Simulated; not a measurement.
**AlN (model cell, started as CsCl type): phonon inputs changed**

Wanted: the effect of changed and faulty phonon settings on AlN (model cell, started as CsCl type).

Main program and level: unnamed code; DFT LDA, scalar-relativistic, plane waves, PAW; PAW set soft_1.

The structure was built from a prototype and need not be the compound's stable phase.

### 1. The starting structure

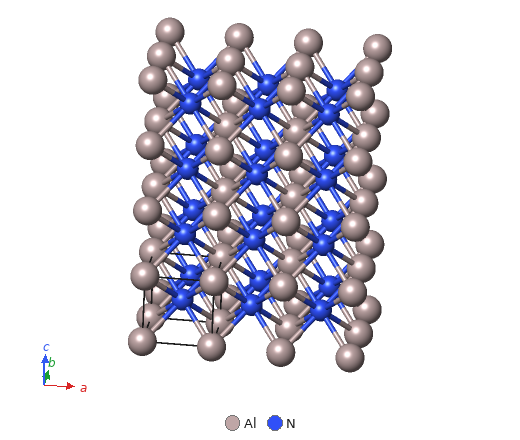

The starting structure, seen slightly off an axis (aluminium light grey, nitrogen blue). 3×2×4 cells are drawn. Some periodic images of atoms are drawn too.

Structure file:

```
Al N
1.0
     2.56978    0.00000    0.00000
     0.00000    2.56978    0.00000
     0.00000    0.00000    2.56978
Al N
1 1
Direct
  0.00000 0.00000 0.00000
  0.50000 0.50000 0.50000
```

### 2. Modes at Γ

The cell comes from relaxations at this level that are not shown. The zone centre comes first: it holds the modes that light can see, as far as symmetry allows. No field response is asked, since the mesh shows no gap.

input.yaml

```yaml
crystal:
  lattice:
    - [2.569778269, 0.0, 0.0]
    - [0.0, 2.569778269, 0.0]
    - [0.0, 0.0, 2.569778269]
  atoms:
    - { symbol: Al, position: [0.0, 0.0, 0.0] }
    - { symbol: "N", position: [0.5, 0.5, 0.5] }
kpoints:
  mp_grid: { grid: [16, 16, 16] }
hamiltonian:
  xc: lda
  pseudopotentials: { kind: paw, paw: { folder: soft_1 }, xc_functional: pbe }
scf:
  occupations: { method: methfessel_paxton, width: 0.2 }
output:
  eigenvalues: true
phonons:
  method: dfpt
```

On the command line:

```bash
$ dft run input.yaml --threads 4 --pin off --max-ram 10240MiB --backend cpu --events-out ev --progress --plain --runs-dir out
```

Numbers of over 12 decimals in the logs are rounded to 6 here.

The program printed:

```text
Engine: dft, aarch64-unknown-linux-gnu
Pseudopotentials: kind: paw
Pseudopotential: Al, paw, valence charge 3, recommended cutoff 420 eV (normal), soft_1/Al.paw
Pseudopotential: N, paw, valence charge 5, recommended cutoff 420 eV (normal), soft_1/N.paw
Functional definition: SPW92
  exchange = slater_x
  correlation = pw_c
Crystal: 2 atoms, lattice volume = 16.970 Å³
Basis set: ecut = 420 eV, 341 PW (Γ), exchange–correlation on 36×36×36 points (8 copies of the dense FFT grid, shifted against one another)
Bands: 8, of which v1, the nominal top of the filled ones, is band 4 counted from 1 (3 counted from 0)
Symmetry: 48 space group operations
k-points: 405 of 4096 (irreducible under 8 space group operations, time reversal used)
Non-local potential: Al, projectors of the file, l = 0: 2, l = 1: 2, l = 2: 1
Non-local potential: N, projectors of the file, l = 0: 2, l = 1: 2, l = 2: 1
PAW form: soft (Blöchl's): semilocal exchange-correlation on the pseudo side does not see the compensation charge
PAW frozen core: Al, regenerated for the run's functional, and the local potential with it (the file was generated under x = pbe(κ = 0.804, μ = 0.219515), c = pbe(β = 0.066725))
PAW frozen core: N, regenerated for the run's functional, and the local potential with it (the file was generated under x = pbe(κ = 0.804, μ = 0.219515), c = pbe(β = 0.066725))
PAW one-centre angular grid: Al, 110 points (default); XC on 64 Gauss nodes
PAW one-centre angular grid: N, 110 points (default); XC on 64 Gauss nodes
Initial density: superposition of atomic densities (chi_scale 0.1, normalization cell, long waves kept (reshape's long-wave potential 0.00 eV rms))
Initial wavefunctions: pseudopotential atomic-orbital guess
Functional: x = slater, c = lda
SCF iter   1: F=—  HF=-887.349381 eV  |F-HF|=—  |Δ(HF+E_count)|=         —  Δρ=1.17e-1  dr2=3.03e0  ethr=3.10e-3  ⟨swp⟩=4.9  Hψ=21692  notcnv=0
preconditioner: auto → none  [metal: Δε(μ)=0.074 eV  Ē_g=15.685 eV  σ=0.200 eV  W_gap=0.30  n_scr=0 (ndim 8)  ℏωp=25.5 eV  f_vac=0.000  D(μ)=0.05/eV (n_scr^D=0)]
SCF iter   2: F=—  HF=-886.531183 eV  |F-HF|=—  |Δ(HF+E_count)|=   8.18e-1  S|Δr|=    0.00e0  Δρ=3.43e-2  dr2=2.67e-1  ethr=3.10e-3  ⟨swp⟩=2.6  Hψ=9238  notcnv=0
SCF iter   3: F=—  HF=-886.444710 eV  |F-HF|=—  |Δ(HF+E_count)|=   8.65e-2  S|Δr|=    0.00e0  Δρ=5.68e-3  dr2=2.20e-3  ethr=3.10e-3  ⟨swp⟩=2.6  Hψ=5473  notcnv=0
SCF iter   4: F=—  HF=-886.443983 eV  |F-HF|=—  |Δ(HF+E_count)|=   7.27e-4  S|Δr|=    0.00e0  Δρ=7.31e-4  dr2=1.03e-4  ethr=2.74e-5  ⟨swp⟩=2.3  Hψ=5494  notcnv=0
SCF iter   5: F=—  HF=-886.443962 eV  |F-HF|=—  |Δ(HF+E_count)|=   2.13e-5  S|Δr|=    0.00e0  Δρ=1.63e-4  dr2=5.96e-6  ethr=1.29e-6  ⟨swp⟩=2.2  Hψ=4403  notcnv=0
SCF iter   6: F=—  HF=-886.443961 eV  |F-HF|=—  |Δ(HF+E_count)|=   1.17e-6  S|Δr|=    0.00e0  Δρ=3.84e-6  dr2=1.45e-9  ethr=7.45e-8  ⟨swp⟩=1.7  Hψ=3961  notcnv=0
SCF iter   7: F=—  HF=-886.443960 eV  |F-HF|=—  |Δ(HF+E_count)|=   1.77e-7  S|Δr|=    0.00e0  Δρ=1.31e-6  dr2=3.45e-10  ethr=1.81e-11  ⟨swp⟩=2.4  Hψ=4771  notcnv=0
SCF iter   8: F=-886.443960 eV  HF=-886.443960 eV  |F-HF|=3.75e-12  |Δ(HF+E_count)|=  8.29e-11  S|Δr|=    0.00e0  Δρ=1.87e-7  dr2=4.72e-12  ethr=1.00e-12  ⟨swp⟩=3.8  Hψ=12670  notcnv=0
the search or the solves at the SCF's close seem to have found levels that the self-consistency loop had missed (the run counts 3). By its estimate they hold under 1e-12 electrons; where the run keeps them, the occupations were computed again with them
SCF 1 converged in 8 iterations: F = -886.443960 eV  dr2 = 4.72e-12
  greatest PAW one-centre occupation: 0.801 electrons in one spin orbital (limit 2), on the N atom at site 1 (counted from 0), in its partial waves of l = 0
DFPT response loops at Γ: preconditioner auto → Kerker (q_TF=auto, 2.407 Å⁻¹) (partly filled bands, converged f_vac=0.000); β = 1.00, the filter's whole step (`scf.mixing.beta` (0.50) is not read by the response loops under this deck's `scf.mixing.preconditioner`; to damp them name `kerker` or `kerker_dos`, under which they read `scf.mixing.beta`, and type it under 1.00, their step now; both keys bind the ground state too); Broyden in place of MSR1
SCF converged after 8 iterations
Stability not checked: this state was not tested for a lower state beside it, because cold or Methfessel-Paxton smearing, or corrected tetrahedra, fill the levels in a way that the test cannot read (fill_not_monotonic; see scf.lower_state_search)
Free energy (F): -886.443960 eV
Harris-Foulkes:  -886.443960 eV  (|F-HF|=3.75e-12)
Internal energy: -886.443838 eV  (E = F + TS)
E sigma→0 (E₀):  -886.443930 eV
Entropy (-TS):   -0.000122 eV (-0.061 meV/atom)
Fermi energy:    12.290005 eV
--- Per-component energies (eV) ---
  E_band       = 41.111889
  E_kinetic    = 156.298935
  E_local      = -149.390444  (includes V_loc(G=0)·N_el)
  E_nonlocal   = 46.089765
  E_hartree    = 59.897294
  E_xc         = -98.468374
  E_vxc        = -107.404762  (∫ρ·V_xc dr)
  E_paw        = -563.325882  (= ΣΔE_a)
  E_vpaw       = -24.277022  (= ΣTr[D̂ρ^β])
  E_aug_tail   = 0.000858  (compensation charges beyond the density's cutoff)
  E_ewald      = -337.681752
  E_core_change = 0.135761  (= ΣΔE_core)
  E_smearing   = -0.000122  (= −TS)
  E_closure    = 0.000000  (closes the sum)
  Σ components = -886.443960   (vs F -886.443960, Δ=0.00e0)
--- Band table (eV; the first three rows and the last of 405) ---
  k-point 0: bands = ["-6.2508", "10.7122", "10.7122", "10.7122", "13.7332", "18.4979", "18.4979", "28.4071"]
  k-point 1: bands = ["-6.1822", "10.0652", "10.7472", "10.7472", "14.0731", "18.5794", "18.8300", "28.2654"]
  k-point 2: bands = ["-5.9785", "8.7061", "10.8488", "10.8488", "14.6358", "18.8226", "19.6366", "27.8481"]
  k-point 404: bands = ["0.7509", "7.1409", "7.1409", "7.1409", "13.7655", "13.7655", "13.7655", "20.2302"]
--- Phonons (Γ-DFPT): 2 representative perturbations + reference, on 405 of 4096 k-points (Σ response iterations 6) ---
  k mesh reduced under 8 symmetry operations, with k and −k counted as one. Each operation leaves every solved perturbation unchanged. A smaller set is not used because it would not reduce the number of displacements times k-points to solve
  ASR residual: 1.533e-4 → 0.000e0 eV/Å²; symmetrization residual: 1.109e-6 eV/Å²
  ASR residual per site (eV/Å²): 7.52e-6 1.53e-4
  Γ frequencies (cm⁻¹): -269.76 -269.76 -269.76 0.00 0.00 0.00
  non-analytic LO–TO correction: not included (Born effective charges unavailable; polar crystals: no LO–TO splitting at Γ)
```

Wall time 4.2 s (4 threads of Arm Neoverse V1, shared host); peak memory 0.42 GiB.

The column dr2 measures how far the density is from self-consistency, as an energy; F and HF (Harris–Foulkes) agree once it is small.

This step gave:

```
volume per atom                                         : 8.485 Å³
gap on the k-mesh                                       : 0 eV
sum-rule residual before enforcement                    : 1.53e-4 eV/Å²
point group                                             : m-3m
highest optical mode at the zone centre (no LO-TO term) : -269.8 cm⁻¹
lowest optical zone-centre mode                         : -269.8 cm⁻¹
```

Patterns of degenerate modes are one choice out of their space. The modes at Γ (shares of kinetic energy by element, %) (negative means imaginary):

| mode | frequency (cm⁻¹) | symmetry | Al % | N % |
| --- | --- | --- | --- | --- |
| 1 | -269.8 | T1u | 34 | 66 |
| 2 | -269.8 | T1u | 34 | 66 |
| 3 | -269.8 | T1u | 34 | 66 |
| 4 | 0.0 | acoustic | 66 | 34 |
| 5 | 0.0 | acoustic | 66 | 34 |
| 6 | 0.0 | acoustic | 66 | 34 |

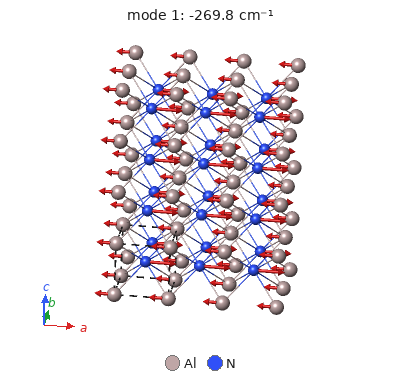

Displacement patterns of mode 1 at Γ; arrows are exaggerated. 3×2×4 cells are drawn. Some periodic images of atoms are drawn too.

Before it was imposed, the acoustic sum rule was missed by 1.5e-4 eV/Å². Small misses are needed for a sound result but don't prove that mesh and cutoff are converged. The lowest optical mode is imaginary, 269.8i cm⁻¹, so the energy falls along it.

### 3. Phonons on a q mesh

Stability and thermal properties need the whole zone. Linear response on a 4×4×4 q mesh gives force constants as far as a supercell of that size would.

input.yaml: that of step 2 with these lines changed.

```diff
@@ -19 +19,8 @@
   method: dfpt
+  qmesh: [4, 4, 4]
+  temperatures: { t_max: 1000, t_step: 50 }
+  qpath:
+    path:
+      - [[0.0, 0.0, 0.0], [0.0, 0.5, 0.0], [0.5, 0.5, 0.0], [0.0, 0.0, 0.0], [0.5, 0.5, 0.5], [0.0, 0.5, 0.0]]
+      - [[0.5, 0.5, 0.5], [0.5, 0.5, 0.0]]
+    npoints: 10
```

The program printed:

```text
[...]
Crystal: 2 atoms, lattice volume = 16.970 Å³
Basis set: ecut = 420 eV, 341 PW (Γ), exchange–correlation on 36×36×36 points (8 copies of the dense FFT grid, shifted against one another)
Bands: 8, of which v1, the nominal top of the filled ones, is band 4 counted from 1 (3 counted from 0)
Symmetry: 48 space group operations
k-points: 165 of 4096
[...]
SCF iter   1: F=—  HF=-887.349383 eV  |F-HF|=—  |Δ(HF+E_count)|=         —  Δρ=1.17e-1  dr2=3.03e0  ethr=3.10e-3  ⟨swp⟩=4.9  Hψ=8860  notcnv=0
[...]
SCF iter   8: F=-886.443960 eV  HF=-886.443960 eV  |F-HF|=3.52e-12  |Δ(HF+E_count)|=  8.56e-11  S|Δr|=    0.00e0  Δρ=1.79e-7  dr2=4.21e-12  ethr=1.00e-12  ⟨swp⟩=3.8  Hψ=5191  notcnv=0
[...]
SCF 1 converged in 8 iterations: F = -886.443960 eV  dr2 = 4.21e-12
[...]
iter 1 solved again at ethr=1.74e-7 eV; its pass at ethr=3.10e-3 eV (dr2=1.40e-5 eV) is discarded
SCF iter   1: F=—  HF=-886.443960 eV  |F-HF|=—  |Δ(HF+E_count)|=         —  Δρ=2.49e-7  dr2=6.08e-12  ethr=1.74e-7  ⟨swp⟩=2.2  Hψ=12355  notcnv=0
eigensolver tolerance schedule: the retry pair's looser diagonalisation over-reported the residual by 2294318.32 of it (diagonalisation noise at an unbounded share of the residual, at the tolerance the schedule requests for it); recorded, not acted on — ethr = c·dr2/N_el stays at c = 1.0e-1
[...]
SCF iter   2: F=—  HF=-886.443960 eV  |F-HF|=—  |Δ(HF+E_count)|=   1.18e-7  S|Δr|=    0.00e0  Δρ=1.23e-7  dr2=1.30e-12  ethr=1.00e-12  ⟨swp⟩=4.9  Hψ=5663  notcnv=0
SCF iter   3: F=-886.443960 eV  HF=-886.443960 eV  |F-HF|=4.55e-13  |Δ(HF+E_count)|=  2.27e-13  S|Δr|=    0.00e0  Δρ=7.03e-8  dr2=3.63e-13  ethr=1.00e-12  ⟨swp⟩=1.0  Hψ=3307  notcnv=0
SCF 2 converged in 3 iterations: F = -886.443960 eV  dr2 = 3.63e-13
phonons: the bands overlap, so this run is a metal and interpolates without the dipole-dipole term. If the crystal is really an insulator or semiconductor, its LO-TO splitting is missing
NSCF: frozen V_eff on 165 k-points
[...]
DFPT response loops at q = (0, 0, 0) (fractional): preconditioner auto → Kerker (q_TF=auto, 2.407 Å⁻¹) (partly filled bands, converged f_vac=0.000); β = 1.00, the filter's whole step (`scf.mixing.beta` (0.50) is not read by the response loops under this deck's `scf.mixing.preconditioner`; to damp them name `kerker` or `kerker_dos`, under which they read `scf.mixing.beta`, and type it under 1.00, their step now; both keys bind the ground state too); Broyden in place of MSR1
[...]
SCF converged after 8 iterations
[...]
Free energy (F): -886.443960 eV
[...]
Internal energy: -886.443838 eV  (E = F + TS)
E sigma→0 (E₀):  -886.443930 eV
Entropy (-TS):   -0.000122 eV (-0.061 meV/atom)
Fermi energy:    12.290005 eV
[...]
--- Band table (eV; the first three rows and the last of 165) ---
[...]
--- Phonons (Γ-DFPT): 2 representative perturbations + reference (Σ response iterations 6) ---
  ASR residual: 1.478e-4 → 0.000e0 eV/Å²; symmetrization residual: 1.097e-6 eV/Å²
  ASR residual per site (eV/Å²): 1.01e-5 1.48e-4
  Γ frequencies (cm⁻¹): -269.76 -269.76 -269.76 0.00 0.00 0.00
--- Phonons (arbitrary-q DFPT): 10 irreducible q on the 4×4×4 mesh ---
  q = [0.0000, 0.0000, 0.0000] (star 1, of the zone-centre solve; hermiticity 8.89e-7, symmetrization 1.14e-13): -269.76 -269.76 -269.76 -0.00 -0.00 0.00
  q = [0.0000, 0.0000, 0.2500] (star 6, 4 solved perturbations in 4032 linear systems a pass and spin channel, the states on 1296 of 4096 k-point pairs; hermiticity 2.26e-7, symmetrization 1.44e-14): -387.43 -387.43 -164.70 -164.70 327.20 431.51
[...]
q = [0.0000, 0.2500, -0.5000] (star 12, 6 solved perturbations on 1296 of 4096 k-point pairs; hermiticity 8.57e-8, symmetrization 1.18e-15): -706.87 -224.79 -151.99 207.11 507.49 559.21
[...]
sum rule: each row above includes the acoustic sum rule's correction from the zone centre's row sums; it moved no ω² by more than (1.69 cm⁻¹)²
  mesh force constants: q→R imaginary residual 2.93e-18; ASR residual 1.478e-4 → 0.000e0 eV/Å²; symmetrization residual 6.217e-15 eV/Å²
  interpolated dispersion: 62 rows × 6 modes
  density of states and harmonic sums: on the 24×24×24 q-mesh, interpolated from the force constants of a 4×4×4 supercell (no non-analytic term)
  largest difference from the sums on the solved wave vectors: F 3.41e-2 eV, S 4.40e-5 and C_V 1.33e-5 eV/K
  zero-point energy: 0.078294 eV/cell   skipped modes (ω ≤ 0): 1107, of them read as no rigid motion or as one in doubt: 1104 (2.416e0 modes/cell left out, lowest -1119.95 cm⁻¹)   left out of the sums: 4.03e-1 of the cell's modes: C_V's classical limit lies that fraction below 3 k_B per atom; for a crystal, a wire or a layer, F and S can be off by more, and a phonons.interpolated_qmesh denser along its periods is the remedy for the sampling
```

Wall time 97 s (4 threads); peak memory 0.99 GiB.

Numbers from this step:

| Property | Result |
| --- | --- |
| sum-rule residual before enforcement | 1.48e-4 eV/Å² |
| lowest frequency on the path | -1120 cm⁻¹ |
| highest frequency on the path or at a solved wavevector | 593.4 cm⁻¹ |
| lowest mode on the q mesh (acoustic modes at Γ apart) | -1120 cm⁻¹ |

Frequencies (cm⁻¹) solved at each irreducible wavevector; negative means imaginary. Frequencies by wavevector, by row:

| q in reciprocal lattice units | star | mode 1 | mode 2 | mode 3 | mode 4 | mode 5 | mode 6 |
| --- | --- | --- | --- | --- | --- | --- | --- |
| 0 0 0 | 1 | -269.8 | -269.8 | -269.8 | 0 | 0 | 0 |
| 0 0 0.25 | 6 | -387.4 | -387.4 | -164.7 | -164.7 | 327.2 | 431.5 |
| 0 0 -0.5 | 3 | -561.6 | -561.6 | -221.8 | -221.8 | 479.3 | 593.4 |
| 0 0.25 0.25 | 12 | -496.9 | -196 | 167.2 | 252.8 | 412.9 | 435.2 |
| 0 0.25 -0.5 | 12 | -706.9 | -224.8 | -152 | 207.1 | 507.5 | 559.2 |
| 0 -0.5 -0.5 | 3 | -1120 | -233.9 | 316.8 | 316.8 | 519.8 | 519.8 |
| 0.25 0.25 0.25 | 8 | -140 | -62.5 | -62.5 | 341.8 | 341.8 | 478.7 |
| 0.25 0.25 -0.5 | 12 | -366.8 | -319.5 | 181.5 | 194.8 | 480.6 | 518.1 |
| 0.25 -0.5 -0.5 | 6 | -522.5 | 198.9 | 276.4 | 276.4 | 470.3 | 470.3 |
| -0.5 -0.5 -0.5 | 1 | 246.1 | 246.1 | 246.1 | 368.9 | 368.9 | 368.9 |

Symmetry leaves 10 wavevectors to solve. The lowest mode among them, the acoustic zeros apart, lies at q = (0, -0.5, -0.5) and is imaginary, 1120.0i cm⁻¹, so the energy falls along it.

### 4. Test: SCF threshold 0.001 eV

The change under test: SCF threshold 0.001 eV. Left out, the threshold of a response run is 1e-10 eV or tighter, since second derivatives need a tighter ground state than energies do; the typed value is looser. Against the base run the input also has a 2×2×2 q mesh and a cap on SCF iterations.

input.yaml: that of step 3 with these lines changed.

```diff
@@ -15,2 +15,4 @@
   occupations: { method: methfessel_paxton, width: 0.2 }
+  max_iter: 80
+  convergence: { dr2_threshold: 0.001 }
 output:
@@ -19,3 +21,3 @@
   method: dfpt
-  qmesh: [4, 4, 4]
+  qmesh: [2, 2, 2]
   temperatures: { t_max: 1000, t_step: 50 }
```

The program printed:

```text
[...]
Crystal: 2 atoms, lattice volume = 16.970 Å³
Basis set: ecut = 420 eV, 341 PW (Γ), exchange–correlation on 36×36×36 points (8 copies of the dense FFT grid, shifted against one another)
Bands: 8, of which v1, the nominal top of the filled ones, is band 4 counted from 1 (3 counted from 0)
Symmetry: 48 space group operations
k-points: 165 of 4096
[...]
SCF iter   1: F=—  HF=-887.349383 eV  |F-HF|=—  |Δ(HF+E_count)|=         —  Δρ=1.17e-1  dr2=3.03e0  ethr=3.10e-3  ⟨swp⟩=4.9  Hψ=8860  notcnv=0
[...]
SCF iter   6: F=-886.443960 eV  HF=-886.443960 eV  |F-HF|=1.05e-11  |Δ(HF+E_count)|=   1.47e-6  S|Δr|=    0.00e0  Δρ=2.98e-6  dr2=8.84e-10  ethr=7.39e-8  ⟨swp⟩=8.8  Hψ=8873  notcnv=0
SCF 1 converged in 6 iterations: F = -886.443960 eV  dr2 = 8.84e-10
[...]
SCF iter   2: F=-886.443960 eV  HF=-886.443960 eV  |F-HF|=2.96e-11  |Δ(HF+E_count)|=   4.88e-9  S|Δr|=    0.00e0  Δρ=1.34e-6  dr2=1.74e-10  ethr=1.14e-11  ⟨swp⟩=4.1  Hψ=5096  notcnv=0
SCF 2 converged in 2 iterations: F = -886.443960 eV  dr2 = 1.74e-10
[...]
SCF converged after 6 iterations
[...]
Free energy (F): -886.443960 eV
[...]
Internal energy: -886.443838 eV  (E = F + TS)
E sigma→0 (E₀):  -886.443930 eV
Entropy (-TS):   -0.000122 eV (-0.061 meV/atom)
Fermi energy:    12.290003 eV
[...]
--- Band table (eV; the first three rows and the last of 165) ---
[...]
ASR residual: 7.971e-4 → 0.000e0 eV/Å²; symmetrization residual: 2.410e-8 eV/Å²
  ASR residual per site (eV/Å²): 7.97e-4 6.17e-4
  Γ frequencies (cm⁻¹): -269.76 -269.76 -269.76 0.00 0.00 0.00
--- Phonons (arbitrary-q DFPT): 4 irreducible q on the 2×2×2 mesh ---
[...]
interpolated dispersion: 62 rows × 6 modes
[...]
```

Wall time 17 s (4 threads); peak memory 0.51 GiB; 62 s of CPU time.

The run finished. A setting was moved off its sound value on purpose, so it serves as a test and not as the result.

The fault put into the input: an SCF threshold too loose for phonons.

(Continued in part 2 of 2.)

[Logs are printed without paths, hosts, clocks, repeated set-up lines and the standing remarks that a program may print on its own settings, such as how far it seeks lower states.]

[Hosts, paths, dates, database ids (printed as entryN), source tags and the programs' standing remarks are cut or masked in the printed files.]
